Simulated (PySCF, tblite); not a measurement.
# C8H6BF: geometry, infrared bands and NMR shifts

Wanted: the infrared bands and NMR shifts of C8H6BF (`C#CC1=C(F)BC=CC=C1`), by calculation.

The runs use tblite 0.8.0 and PySCF 2.14.0, with density-fitted response routines of our own; the level of theory stands in each step. All values are computed, except where a source is named. Atoms are numbered from 0 throughout.

**1. The molecule as given**

16 atoms, charge 0, multiplicity 1; geometry from: force field or distance geometry start.

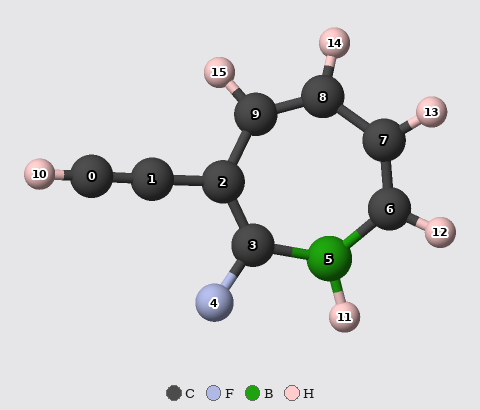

As it starts; carbon dark grey, fluorine light blue, boron green, hydrogen pink, atoms numbered; sticks join atoms by distance.

**2. Relaxing the molecule with GFN2-xTB**

Job settings and geometry (Å):

```
{"job": {"kind": "relax", "xc": "GFN2-xTB", "basis": "xTB"}, "charge": 0, "multiplicity": 1}
C      3.495100    -0.045100     1.091000
C      2.355100     0.015200     0.655300
C      1.020000     0.068600     0.157300
C      0.448400     1.290100    -0.002000
F      1.162700     2.390200     0.340700
B     -0.988800     1.550500    -0.545800
C     -2.161300     0.577200    -0.277500
C     -2.056900    -0.744400    -0.166200
C     -0.854300    -1.570400    -0.409700
C      0.425500    -1.221500    -0.281700
H      4.472100    -0.090300     1.464800
H     -1.276900     2.677400    -0.735000
H     -3.149800     1.022600    -0.180300
H     -2.980500    -1.298800    -0.021600
H     -1.059500    -2.594300    -0.659100
H      1.141500    -2.018000    -0.442000
```

Launch:

```bash
> OMP_NUM_THREADS=1 python probes_run.py task.json out
```

This one command runs all jobs of the session in turn.

Standard output:

```text
step      E/eV     max force
  0    -707.74357    2.296
  1    -707.80777    5.443
  2    -707.89034    2.441
  3    -707.97130    0.849
  4    -707.99791    0.450
  5    -708.02674    0.688
  6    -708.03342    0.295
  7    -708.03958    0.238
  8    -708.04855    0.558
  9    -708.05650    0.511
 10    -708.06045    0.203
 11    -708.06221    0.113
 12    -708.06391    0.240
 13    -708.06666    0.333
 14    -708.06985    0.290
 15    -708.07279    0.135
 16    -708.07540    0.212
 17    -708.07844    0.332
 18    -708.08266    0.371
 19    -708.08747    0.277
 20    -708.09157    0.145
 21    -708.09496    0.153
 22    -708.09801    0.227
 23    -708.10148    0.214
 24    -708.10558    0.168
 25    -708.10966    0.158
 26    -708.11346    0.161
 27    -708.11724    0.172
 28    -708.12150    0.165
 29    -708.12566    0.184
 30    -708.12885    0.153
 31    -708.13123    0.130
 32    -708.13360    0.127
 33    -708.13610    0.118
 34    -708.13785    0.096
 35    -708.13890    0.080
 36    -708.13962    0.065
 37    -708.14041    0.063
 38    -708.14092    0.057
 39    -708.14145    0.062
 40    -708.14191    0.053
 41    -708.14256    0.057
 42    -708.14329    0.079
 43    -708.14401    0.081
 44    -708.14468    0.076
 45    -708.14549    0.088
 46    -708.14656    0.079
 47    -708.14775    0.083
 48    -708.14881    0.065
 49    -708.14965    0.076
 50    -708.15040    0.090
 51    -708.15122    0.081
 52    -708.15204    0.068
 53    -708.15268    0.060
 54    -708.15311    0.046
 55    -708.15342    0.039
 56    -708.15365    0.033
 57    -708.15386    0.040
 58    -708.15403    0.025
 59    -708.15415    0.026
 60    -708.15420    0.019
 61    -708.15426    0.016
 62    -708.15433    0.023
 63    -708.15442    0.039
 64    -708.15448    0.036
 65    -708.15454    0.024
 66    -708.15460    0.021
 67    -708.15467    0.026
 68    -708.15476    0.041
 69    -708.15484    0.036
 70    -708.15490    0.018
 71    -708.15494    0.012
 72    -708.15497    0.014
 73    -708.15498    0.016
 74    -708.15500    0.010
 75    -708.15501    0.008
```

Along the way: (not every step is listed)

| step | energy from step 0 (eV) | largest force (eV/Å) |
| --- | --- | --- |
| 0 | 0.0000 | 2.2957 |
| 1 | -0.0642 | 5.4435 |
| 2 | -0.1468 | 2.4411 |
| 3 | -0.2277 | 0.8486 |
| 4 | -0.2543 | 0.4496 |
| 5 | -0.2832 | 0.6879 |
| 6 | -0.2899 | 0.2950 |
| 7 | -0.2960 | 0.2382 |
| 8 | -0.3050 | 0.5582 |
| 14 | -0.3263 | 0.2897 |
| 20 | -0.3480 | 0.1454 |
| 26 | -0.3699 | 0.1608 |
| 32 | -0.3900 | 0.1274 |
| 38 | -0.3974 | 0.0569 |
| 44 | -0.4011 | 0.0761 |
| 50 | -0.4068 | 0.0898 |
| 56 | -0.4101 | 0.0329 |
| 62 | -0.4108 | 0.0234 |
| 68 | -0.4112 | 0.0411 |
| 70 | -0.4113 | 0.0179 |
| 71 | -0.4114 | 0.0119 |
| 72 | -0.4114 | 0.0137 |
| 73 | -0.4114 | 0.0156 |
| 74 | -0.4114 | 0.0099 |
| 75 | -0.4114 | 0.0079 |

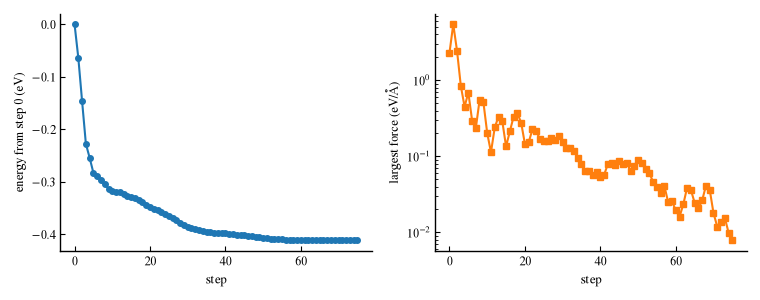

Energy and largest force along the relaxation.

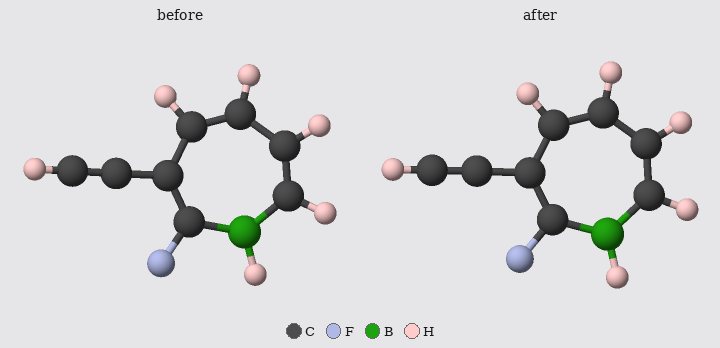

Before and after, at one scale.

Close pairs (by a distance rule), those that changed most:

```
 bond  before (Å)  after (Å)  change (Å)
C2–C9       1.487      1.418      -0.069
C7–C8       1.479      1.413      -0.067
C3–B5       1.559      1.522      -0.037
C6–C7       1.330      1.364      +0.034
C8–C9       1.333      1.364      +0.032
B5–C6       1.547      1.519      -0.028
C2–C3       1.358      1.380      +0.022
C0–C1       1.222      1.200      -0.021
```

The end geometry stands in the next job.

**3. Vibrational analysis with GFN2-xTB**

Job settings and geometry (Å):

```
{"job": {"kind": "ir", "xc": "GFN2-xTB", "basis": "xTB"}, "charge": 0, "multiplicity": 1}
C      3.560041    -0.015668     0.775229
C      2.387314    -0.003207     0.518993
C      0.998746     0.037062     0.218025
C      0.387780     1.270284     0.119558
F      1.232367     2.316550     0.331288
B     -1.056153     1.642441    -0.182971
C     -2.132931     0.603576    -0.446057
C     -2.038171    -0.757404    -0.465859
C     -0.903178    -1.567987    -0.242051
C      0.386561    -1.230920     0.048712
H      4.584941    -0.030084     0.998566
H     -1.325448     2.782957    -0.210325
H     -3.131089     0.977941    -0.653264
H     -2.940833    -1.323317    -0.679889
H     -1.092709    -2.633550    -0.314195
H      1.075162    -2.059729     0.172831
```

Standard output:

```text
mode    cm-1     km/mol
  1      74.1      0.26
  2     103.3      0.19
  3     122.7      0.38
  4     194.3      0.01
  5     287.9      1.53
  6     317.6      0.81
  7     339.7      0.87
  8     366.6      0.66
  9     391.9      1.87
 10     490.4      0.32
 11     492.0      0.32
 12     587.3     18.58
 13     617.5      4.98
 14     656.4      7.38
 15     675.2      0.38
 16     677.5     26.16
 17     693.7      0.18
 18     779.6     87.57
 19     819.6      2.51
 20     876.0      4.55
 21     917.1      8.42
 22     943.9      0.80
 23     971.3      0.54
 24    1002.5     12.37
 25    1065.5     52.28
 26    1110.7    147.95
 27    1198.8     16.39
 28    1272.8      0.76
 29    1288.4     23.41
 30    1313.2     15.53
 31    1390.7      2.67
 32    1447.1     21.13
 33    1458.8      9.92
 34    1552.7     33.33
 35    1599.2      4.65
 36    2249.7      9.59
 37    2636.6    162.72
 38    3005.3     19.47
 39    3026.2     66.37
 40    3036.3     31.58
 41    3050.5     37.27
 42    3396.2      4.91
```

The strongest bands and the atoms that carry them (share of the mass-weighted mode):

| cm⁻¹ | km/mol | atoms |
| --- | --- | --- |
| 780 | 87.6 | H11 24 %, H14 16 %, B5 16 %, H15 10 % |
| 1066 | 52.3 | H11 37 %, C3 19 %, C2 13 % |
| 1111 | 147.9 | C3 40 %, F4 15 % |
| 1553 | 33.3 | C2 24 %, C7 22 %, C3 19 %, C8 17 % |
| 2637 | 162.7 | H11 92 % |
| 3026 | 66.4 | H12 73 %, H13 10 % |
| 3036 | 31.6 | H14 49 %, H15 34 % |
| 3050 | 37.3 | H15 58 %, H14 32 % |

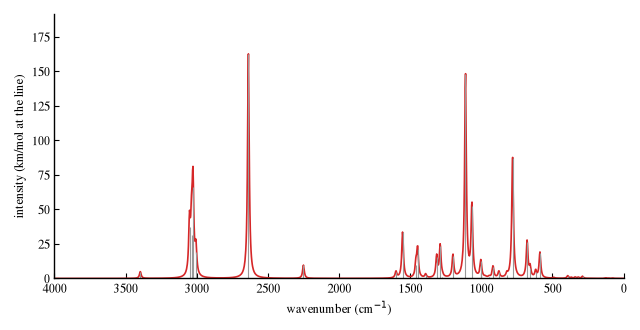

The infrared spectrum from these modes, unscaled. Lines are broadened to a width of 14 cm⁻¹ (Lorentzian).

**4. Shielding tensors: PBE0/pcSseg-1**

Same as in step 3 but for these lines:

```diff
@@ -1,2 +1,2 @@
-{"job": {"kind": "ir", "xc": "GFN2-xTB", "basis": "xTB"}, "charge": 0, "multiplicity": 1}
+{"job": {"kind": "nmr", "xc": "PBE0", "basis": "pcSseg-1"}, "charge": 0, "multiplicity": 1}
 C      3.560041    -0.015668     0.775229
```

Level: GIAO PBE0/pcSseg-1 NMR shielding, non-relativistic, gas phase.

Standard output:

```text
coarse grid: 14584 points
cycle   1  E = -432.3599442075  dE =  1.665e+00  |g| = 5.580e-01  |ddm| = 4.119e+00
cycle   2  E = -432.3022697118  dE =  5.767e-02  |g| = 7.779e-01  |ddm| = 1.386e+00
cycle   3  E = -432.4236468334  dE = -1.214e-01  |g| = 1.700e-01  |ddm| = 8.336e-01
cycle   4  E = -432.4301339678  dE = -6.487e-03  |g| = 7.950e-02  |ddm| = 2.110e-01
cycle   5  E = -432.4315739414  dE = -1.440e-03  |g| = 2.470e-02  |ddm| = 7.397e-02
cycle   6  E = -432.4317124527  dE = -1.385e-04  |g| = 4.505e-03  |ddm| = 2.732e-02
cycle   7  E = -432.4317163498  dE = -3.897e-06  |g| = 2.396e-03  |ddm| = 5.722e-03
final grid: 144712 points
cycle   8  E = -432.4973272464  dE = -4.010e-05  |g| = 7.273e-03  |ddm| = 6.074e-02
cycle   9  E = -432.4973147511  dE =  1.250e-05  |g| = 1.020e-02  |ddm| = 1.924e-02
cycle  10  E = -432.4973405981  dE = -2.585e-05  |g| = 2.206e-03  |ddm| = 1.241e-02
cycle  11  E = -432.4973417293  dE = -1.131e-06  |g| = 6.388e-04  |ddm| = 2.482e-03
cycle  12  E = -432.4973418183  dE = -8.893e-08  |g| = 2.317e-04  |ddm| = 6.606e-04
cycle  13  E = -432.4973418300  dE = -1.174e-08  |g| = 6.607e-05  |ddm| = 2.345e-04
cycle  14  E = -432.4973418310  dE = -9.690e-10  |g| = 2.584e-05  |ddm| = 7.763e-05
converged SCF energy = -432.4973418310

GIAO shielding tensors (ppm)
atom      isotropic    diamagn.    paramagn.     s11        s22        s33       span
  0 C       87.842     258.183    -170.341     35.159     38.533    189.834    154.675
  1 C      101.356     248.174    -146.818     -2.272      9.017    297.322    299.594
  2 C       52.749     258.699    -205.949    -39.753     50.784    147.216    186.970
  3 C      -20.634     245.957    -266.591   -145.039      4.490     78.648    223.687
  4 F      222.412     473.720    -251.308    119.633    190.858    356.745    237.112
  5 B       59.827     194.139    -134.312     17.883     34.636    126.961    109.079
  6 C       24.579     257.183    -232.604   -126.815     15.614    184.937    311.753
  7 C       30.848     253.292    -222.444    -89.389     20.685    161.247    250.636
  8 C       47.636     255.474    -207.838    -63.752     44.423    162.237    225.989
  9 C       41.914     252.473    -210.559    -69.739     39.357    156.123    225.862
 10 H       28.284      33.621      -5.337     24.242     25.188     35.423     11.181
 11 H       25.235      29.585      -4.350     23.073     23.646     28.987      5.914
 12 H       22.931      28.721      -5.790     19.745     21.263     27.785      8.039
 13 H       23.359      28.517      -5.158     19.482     23.011     27.584      8.102
 14 H       24.086      29.612      -5.526     19.879     23.926     28.454      8.575
 15 H       23.794      30.466      -6.672     19.084     22.504     29.794     10.709
```

It took 54 s on 1 thread of Arm Neoverse V1, shared host; peak memory 0.83 GiB.

The references, computed at this level on geometries of the same kind, shield at (ppm): 1H TMS 31.72, 13C TMS 186.9, 19F CFCl3 170.9, 11B BF3·OEt2 100.1. Their shielding less the atom's gives the shift. The references are single molecules in the gas phase, so shifts against H2O, NH3, PH3, H3PO4 or CFCl3 are not on the usual liquid scales and can be off by tens of ppm.

```
atoms                                              environment  σ (ppm)  δ (ppm)  δ scaled to CDCl3
   C3                          fully substituted alkene carbon    -20.6    207.6              200.7
   C6                                                alkene CH     24.6    162.3              156.5
   C7                                                alkene CH     30.8    156.1              150.4
   C9                                                alkene CH     41.9    145.0              139.6
   C8                                                alkene CH     47.6    139.3              134.0
   C2                          fully substituted alkene carbon     52.7    134.2              129.0
   C0                                   terminal alkyne carbon     87.8     99.1               94.8
   C1                                            alkyne carbon    101.4     85.6               81.6
  H12                                 hydrogen on an alkene CH    22.93     8.79               8.39
  H13                                 hydrogen on an alkene CH    23.36     8.36               7.99
  H15                                 hydrogen on an alkene CH    23.79     7.92               7.58
  H14                                 hydrogen on an alkene CH    24.09     7.63               7.30
  H11  hydrogen on a boron bonded to 2 C, in a 7-membered ring    25.24     6.48                  –
  H10                     hydrogen on a terminal alkyne carbon    28.28     3.43               3.34
   F4                                         vinylic fluorine    222.4    -51.5                  –
   B5             boron bonded to 2 C, H, in a 7-membered ring     59.8     40.2                  –
```

The scaled column applies a straight-line fit of computed shieldings to shifts measured in CDCl3, and one for carbons that bear F (root-mean-square error 0.16 ppm for H, 1.9 ppm for C).

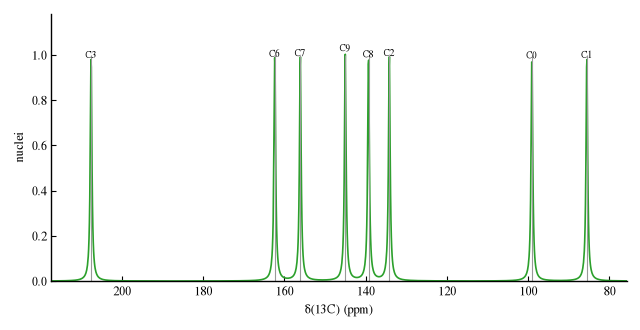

13C lines at the computed shifts, without couplings. Lines are broadened to a width of 0.49 ppm (Lorentzian).

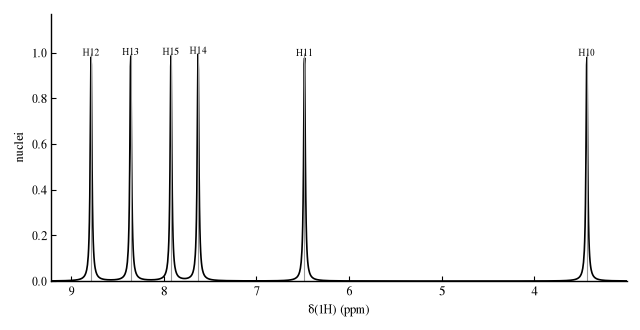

1H lines at the computed shifts, without couplings. Lines are broadened to a width of 0.02 ppm (Lorentzian).

The run also stored atomic charges by several schemes (e):

```
atoms  Mulliken    IAO  Hirshfeld  ESP fit
   C0     -0.33  -0.20      -0.09    -0.35
   C1      0.43  -0.02      -0.05    -0.06
   C2     -0.36  -0.02       0.01     0.17
   C3      0.20   0.22       0.05     0.16
   F4     -0.28  -0.26      -0.07    -0.18
   B5      0.34  -0.02       0.06     0.13
   C6     -0.31  -0.24      -0.10    -0.25
   C7     -0.07  -0.09      -0.02    -0.08
   C8     -0.11  -0.14      -0.03    -0.10
   C9      0.01  -0.11      -0.02    -0.24
```

IAO charges:

C0 -0.20; C1 -0.02; C2 -0.02; C3 0.22; F4 -0.26; B5 -0.02; C6 -0.24; C7 -0.09; C8 -0.14; C9 -0.11; H10 0.21; H11 0.02; H12 0.16; H13 0.15; H14 0.16; H15 0.17

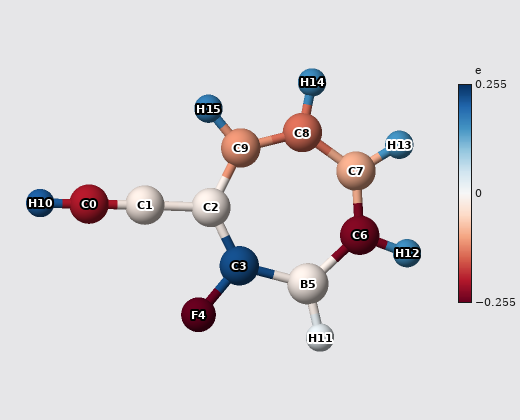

IAO charges, as colours on the atoms.

Mayer bond orders: C0–C1 2.34, C1–C2 1.06, C2–C3 1.40, C3–F4 0.91, C3–B5 1.12, B5–C6 1.11, C6–C7 1.61, C7–C8 1.32, C8–C9 1.62, C9–C2 1.27.

Ring of atoms C2, C3, B5, C6, C7, C8, C9: NICS(0) -4.8, NICS(1) -7.5, NICS(1)zz -18.6 ppm (means of both faces).

The fields below are evaluated on a grid from the run's orbitals.

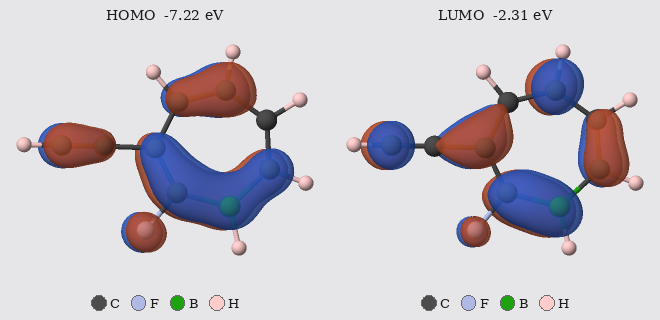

Frontier orbitals at PBE0/pcSseg-1; each surface holds 70 % of the orbital's density, blue and red mark the sign.

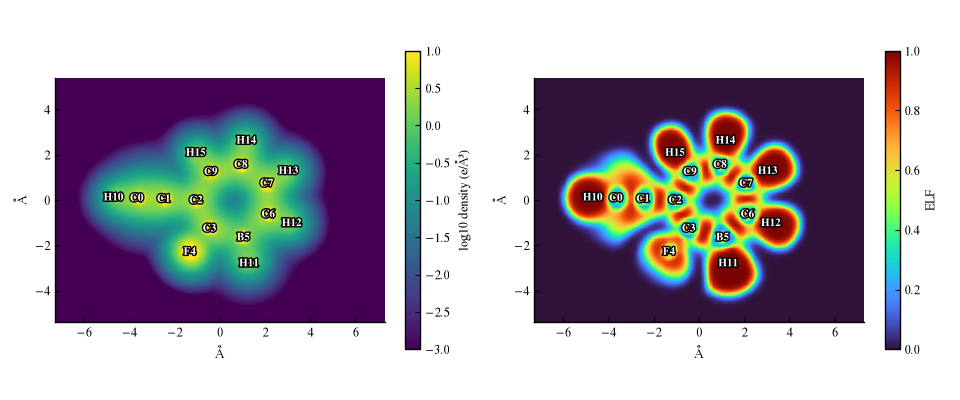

Density (left) and ELF (right) in a plane through or near 16 of the atoms.

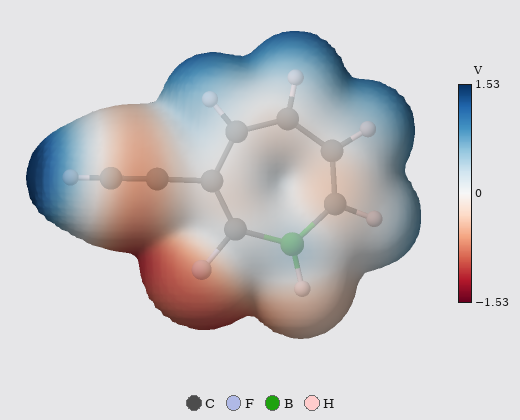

Electrostatic potential on the surface of density 0.002 e/bohr³; red is low, blue high. It runs from -1.08 V near F4 to 1.53 V near H10.

**5. Results**

| quantity | value |
| --- | --- |
| strongest single infrared mode (GFN2-xTB) | 2637 cm⁻¹, 163 km/mol |
| zero-point energy (GFN2-xTB) | 69.3 kcal/mol |
| 13C shifts against TMS (PBE0/pcSseg-1) | 207.6, 162.3, 156.1, 145.0, 139.3, 134.2, 99.1, 85.6 ppm |
| 1H shifts against TMS (PBE0/pcSseg-1) | 8.79, 8.36, 7.92, 7.63, 6.48, 3.43 ppm |
| 19F shifts against CFCl3 (PBE0/pcSseg-1) | -51.5 ppm |
| 11B shifts against BF3·OEt2 (PBE0/pcSseg-1) | 40.2 ppm |
| surface potential, least and greatest | -1.08 V and 1.53 V |

**Reading.** The optimisation took 75 steps and gained 0.411 eV; among the close pairs (by a distance rule), C2–C9 changed most, from 1.487 to 1.418 Å. No mode is imaginary among the 42: a minimum at this level. The strongest single mode, at 2637 cm⁻¹, moves mainly H11. Unscaled tight-binding wavenumbers are off by several per cent, some by more. Its intensities can rank the bands wrongly. NICS(1)zz of -19 ppm above the planar ring from C2 marks a diatropic (aromatic) ring current. At PBE0/pcSseg-1, counted by nearest atom on the grid, the HOMO lies on C3 23 %; C8 13 %, the LUMO on C3 19 %; C2, C8 about 14 % each.
